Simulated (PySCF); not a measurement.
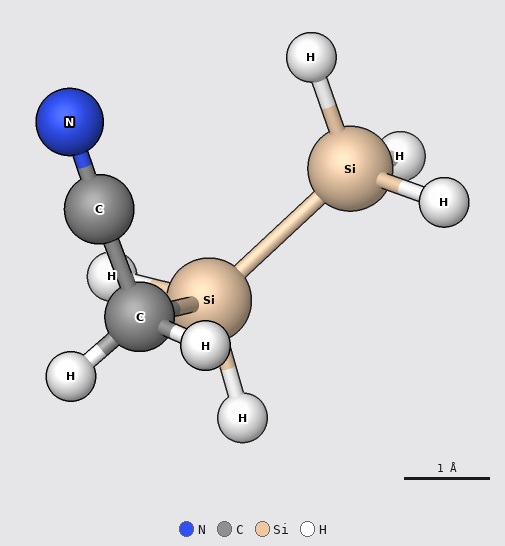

Fig. 1: The structure as given in the input (ball-and-stick view, seen at a tilt). Bond lengths as drawn: C–C 1.42 Å, C–H 1.07 to 1.10 Å, C–N 1.13 Å, C–Si 1.97 Å, H–Si 1.45 to 1.48 Å and Si–Si 2.28 Å.

# Geometry relaxation, with input and output: C2H7NSi2

The run: geometry relaxation of C2H7NSi2. Method and program: PBE0-D3(BJ)/def2-SVP geometry optimisation, gas phase (PySCF 2.14.0).

It belongs to a series of runs on one base structure; here: H on Si replaced by CH2CN.

Input file:
```
{"job": {"xc": "PBE0", "basis": "def2-SVP", "d3": "d3bj", "grid": 1, "shake": 0.01, "kind": "geom"}, "charge": 0, "multiplicity": 1}
N     -1.415390     2.484430     0.072110
C     -1.500540     1.374640     0.237140
C     -1.540190    -0.035920     0.413200
Si    -0.070070    -0.856080    -0.601990
Si     1.940700     0.006970     0.026440
H     -2.496700    -0.408240     0.103970
H     -1.390130    -0.254250     1.484540
H     -0.281230    -2.288350    -0.343350
H     -0.467280    -0.644470    -1.986860
H      3.019260    -0.595170    -0.737660
H      2.005670     1.460130    -0.130690
H      2.235580    -0.271960     1.454110
```

The first line tells a small driver script what to run in PySCF; the rest is the geometry in Å.

Hardware: 1 CPU thread, shared host.

Launch command:
```bash
OMP_NUM_THREADS=1 python <driver script> task.json out
```

Output:
```
step   0  E = -713.44696635  max force = 0.091694
step   1  E = -713.45655645  max force = 0.007512
step   2  E = -713.45691428  max force = 0.002469
step   3  E = -713.45701875  max force = 0.001089
step   4  E = -713.45704102  max force = 0.000841
step   5  E = -713.45705457  max force = 0.000416
optimisation converged
```

Trajectory as extended XYZ (Å, eV, eV/Å), 6 frames, from step=0 to step=5:
```
12
Properties=species:S:1:pos:R:3:forces:R:3 step=0 energy=-19413.88081
N    -1.4154    2.4844    0.0721    0.3509   4.7151  -0.6946
C    -1.5005    1.3746    0.2371   -0.3416  -3.5801   0.5633
C    -1.5402   -0.0359    0.4132    1.5782  -0.3663   0.3849
Si   -0.0701   -0.8561   -0.6020   -1.7110   0.0469   0.6533
Si    1.9407    0.0070    0.0264    0.3832   0.1902   0.6131
H    -2.4967   -0.4082    0.1040   -0.8221  -0.5908  -0.3292
H    -1.3901   -0.2542    1.4845   -0.1149  -0.1307  -0.0537
H    -0.2812   -2.2883   -0.3433    0.2782  -0.5327   0.1288
H    -0.4673   -0.6445   -1.9869    0.1063   0.2128  -0.7931
H     3.0193   -0.5952   -0.7377    0.5552  -0.3837  -0.5371
H     2.0057    1.4601   -0.1307   -0.1243   0.5680  -0.1838
H     2.2356   -0.2720    1.4541   -0.1381  -0.1486   0.2480
12
Properties=species:S:1:pos:R:3:forces:R:3 step=1 energy=-19414.14177
N    -1.4167    2.3342   -0.1941   -0.0573  -0.3498   0.0648
C    -1.5262    1.1892   -0.0329    0.1056   0.3863  -0.0943
C    -1.5944   -0.2455    0.1274   -0.3617  -0.2726  -0.2116
Si   -0.3655   -1.1755   -1.0207    0.2651   0.1725   0.1028
Si    1.7809   -0.3822   -0.4823   -0.0729  -0.0777  -0.0926
H    -2.6144   -0.6034   -0.1239    0.1679   0.1263   0.1359
H    -1.3964   -0.5144    1.1769    0.0161  -0.0284   0.0068
H    -0.4814   -2.6383   -0.7379   -0.0752   0.0039  -0.0037
H    -0.7223   -0.9019   -2.4452   -0.0431  -0.0142   0.0307
H     2.8423   -1.0356   -1.3078   -0.0201  -0.0018   0.0094
H     1.8094    1.0936   -0.6963    0.0381   0.0230   0.0233
H     2.0166   -0.6969    0.9599    0.0374   0.0326   0.0285
12
Properties=species:S:1:pos:R:3:forces:R:3 step=2 energy=-19414.15150
N    -1.4352    2.3288   -0.1876   -0.0178  -0.0581   0.0121
C    -1.5406    1.1848   -0.0343    0.0518   0.0893  -0.0090
C    -1.6098   -0.2516    0.1199   -0.1270  -0.1079  -0.0719
Si   -0.3580   -1.1633   -1.0134    0.1178   0.0824   0.0672
Si    1.7932   -0.3834   -0.4835   -0.0425  -0.0161  -0.0122
H    -2.6269   -0.6026   -0.1255    0.0228   0.0210   0.0282
H    -1.4135   -0.5253    1.1690    0.0146   0.0034   0.0077
H    -0.4903   -2.6250   -0.7317   -0.0246  -0.0093  -0.0144
H    -0.7182   -0.8915   -2.4361   -0.0125  -0.0091  -0.0071
H     2.8407   -1.0521   -1.3126   -0.0165  -0.0158  -0.0083
H     1.8455    1.0925   -0.7005    0.0179   0.0012   0.0081
H     2.0450   -0.6880    0.9596    0.0160   0.0190  -0.0005
12
Properties=species:S:1:pos:R:3:forces:R:3 step=3 energy=-19414.15435
N    -1.4511    2.3272   -0.1746    0.0056   0.0560  -0.0063
C    -1.5537    1.1827   -0.0307   -0.0012  -0.0557   0.0149
C    -1.6253   -0.2560    0.1137    0.0123   0.0057   0.0146
Si   -0.3505   -1.1515   -1.0050   -0.0079   0.0069   0.0197
Si    1.8028   -0.3832   -0.4822   -0.0040   0.0160   0.0202
H    -2.6395   -0.6057   -0.1352   -0.0223  -0.0132  -0.0211
H    -1.4331   -0.5323    1.1634    0.0033   0.0063   0.0003
H    -0.4918   -2.6145   -0.7296    0.0097  -0.0050  -0.0144
H    -0.7063   -0.8832   -2.4300    0.0082  -0.0008  -0.0088
H     2.8298   -1.0741   -1.3186   -0.0104  -0.0152  -0.0098
H     1.8791    1.0905   -0.7081    0.0036  -0.0050  -0.0048
H     2.0714   -0.6766    0.9602    0.0030   0.0041  -0.0044
12
Properties=species:S:1:pos:R:3:forces:R:3 step=4 energy=-19414.15495
N    -1.4578    2.3278   -0.1653    0.0071   0.0369  -0.0034
C    -1.5600    1.1825   -0.0266   -0.0111  -0.0432   0.0070
C    -1.6322   -0.2570    0.1118    0.0287   0.0200   0.0234
Si   -0.3478   -1.1462   -1.0007   -0.0305  -0.0106   0.0024
Si    1.8065   -0.3827   -0.4802    0.0060   0.0152   0.0176
H    -2.6445   -0.6074   -0.1445   -0.0137  -0.0090  -0.0190
H    -1.4449   -0.5353    1.1620   -0.0032   0.0000  -0.0027
H    -0.4883   -2.6106   -0.7315    0.0125  -0.0017  -0.0078
H    -0.6966   -0.8787   -2.4279    0.0078   0.0049  -0.0039
H     2.8206   -1.0876   -1.3210   -0.0048  -0.0092  -0.0041
H     1.8938    1.0889   -0.7145    0.0010  -0.0038  -0.0067
H     2.0829   -0.6705    0.9617    0.0001   0.0005  -0.0029
12
Properties=species:S:1:pos:R:3:forces:R:3 step=5 energy=-19414.15532
N    -1.4626    2.3287   -0.1532    0.0038  -0.0015   0.0015
C    -1.5659    1.1824   -0.0207   -0.0088  -0.0038  -0.0019
C    -1.6388   -0.2578    0.1102    0.0186   0.0122   0.0134
Si   -0.3460   -1.1410   -0.9967   -0.0214  -0.0142  -0.0089
Si    1.8097   -0.3820   -0.4770    0.0058   0.0055   0.0047
H    -2.6486   -0.6082   -0.1579   -0.0001   0.0003  -0.0062
H    -1.4596   -0.5403    1.1606   -0.0072  -0.0052  -0.0030
H    -0.4827   -2.6074   -0.7357    0.0070   0.0012  -0.0001
H    -0.6852   -0.8718   -2.4262    0.0016   0.0088   0.0018
H     2.8105   -1.1030   -1.3210    0.0019  -0.0017   0.0033
H     1.9082    1.0867   -0.7237    0.0004  -0.0012  -0.0050
H     2.0929   -0.6628    0.9645   -0.0015  -0.0003   0.0006
```

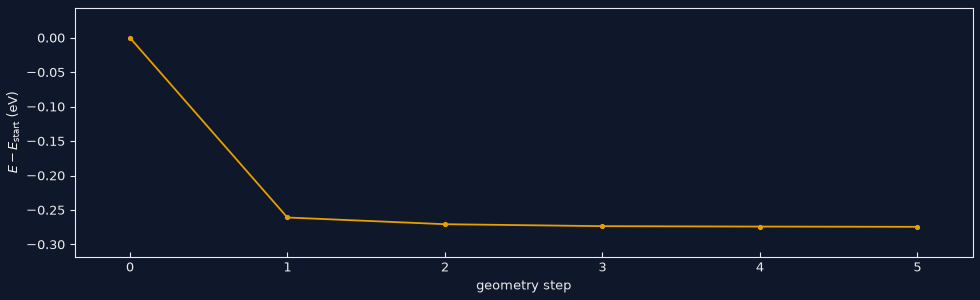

Fig. 2: Progress of the relaxation, step by step (steps are counted from 0).

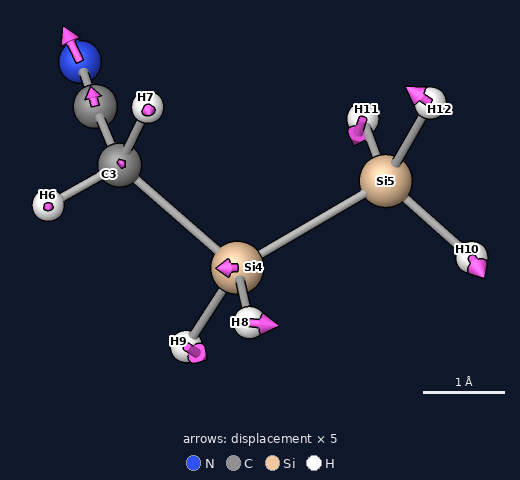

Fig. 3: The starting structure with the displacements as pink arrows, magnified 5 times (ball-and-stick view, seen at a tilt). The two geometries are laid on each other by the best rigid fit. Over 5 geometry steps the energy falls by 0.275 eV. Largest force component: 4.7 eV/Å at the start, 0.021 eV/Å at the end. The largest moves after the best rigid fit, 0.10 Å, are those of N1 and H11. Largest moves by element: N 0.10 Å, H 0.10 Å, Si 0.06 Å, C 0.05 Å. Among the contacts that change: Si4–Si5 2.277 → 2.344 Å, C3–Si4 1.966 → 1.918 Å, Si5–H10 1.452 → 1.495 Å, Si4–H9 1.456 → 1.494 Å. Among the angles that change: C3–Si4–H9 103.1° → 108.4°, Si5–Si4–H8 116.6° → 111.3°, C3–Si4–H8 102.0° → 106.8°. (Atoms are counted from 1 in the order of the input.)

Summary:

| quantity | value |
| --- | --- |
| outcome | converged |
| total energy | −713.457055 hartree |
| dipole moment | 3.63 D |
| point group | C1 |
| wall time | 28 s |
| peak memory | 0.46 GiB |

Hardware used: one thread of Arm Neoverse V1. The machine was shared with other jobs.
